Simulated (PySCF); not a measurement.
# C$_{3}$H$_{6}$F$_{2}$Si (SMILES C=C(F)C[SiH2]F): what the fields show

Input file:

```
{"job": {"kind": "uv", "xc": "PBE0", "basis": "def2-SVPD", "nstates": 5, "ntriplets": 2}, "charge": 0, "multiplicity": 1}
C     -2.061395     0.446121    -0.224913
C     -0.991363    -0.362559    -0.212820
F     -0.867232    -1.461851    -0.991050
C      0.215752    -0.218538     0.702881
Si     1.712655     0.012325    -0.394369
F      2.935240     0.445675     0.663158
H     -2.845375     0.242363    -0.925886
H     -2.101708     1.253330     0.488271
H      0.185396    -1.034458     1.378101
H     -0.043851     0.632536     1.329882
H      1.538046     1.103922    -1.469781
H      1.851162    -1.356595    -0.989409
```

Run with:

```sh
OMP_NUM_THREADS=1 python probes_run.py task.json out
```

Geometry: GFN2-xTB, normal-mode sample at 300 K.

All numbers below come from PBE0/def2-SVPD, SCF density, gas phase (PySCF 2.14.0).

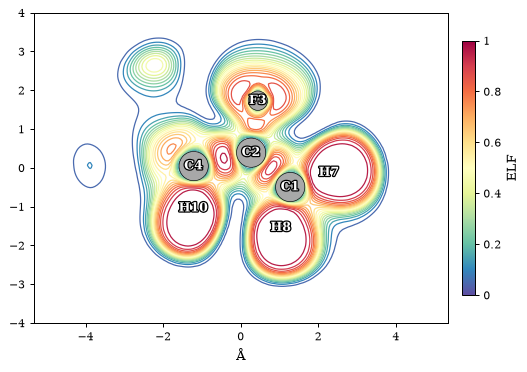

Figure 1. ELF on the plane of atoms C1, C2 and F3. Grey discs cover the atomic cores.

What does the map show?

The plane passes through C, F and H nuclei.
C–C (1.34 Å): the ELF peaks at about 0.95 between the atoms: a multiple bond.
C–F (1.35 Å): the ELF peaks at about 0.85 between the atoms: a shared but strongly polarised pair.
C–H (1.07 Å): the ELF climbs to about 1 towards the hydrogen, as it does in any bond to H (a covalent bond by its length).
C–C (1.52 Å): the ELF peaks at about 0.95 between the atoms; localised, covalent bonding.
The ELF also peaks beside F3, away from the bonds: lone-pair regions.

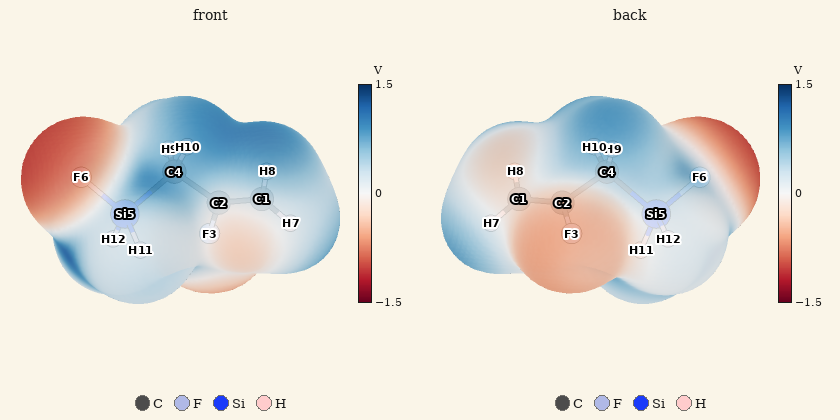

Figure 2. The molecular electrostatic potential painted on the density surface at 0.001 e/bohr³, seen from the front and from behind; red is negative and blue positive.

Describe the electrostatic potential map.

The most negative region (about −1.0 V, or −23 kcal/mol for a unit charge) lies over F6, the most positive (about +1.0 V, or +23 kcal/mol for a unit charge) over Si5, H8 and H10.

How polar is the molecule by this calculation?

Its dipole moment is 1.45 D.

Timing: the TDDFT PBE0/def2-SVPD run behind this (12 atoms in its input) needed 41 s of wall time on one thread of Arm Neoverse N1, with a peak memory of 0.7 GiB. The host was shared with other jobs, which can slow a run.
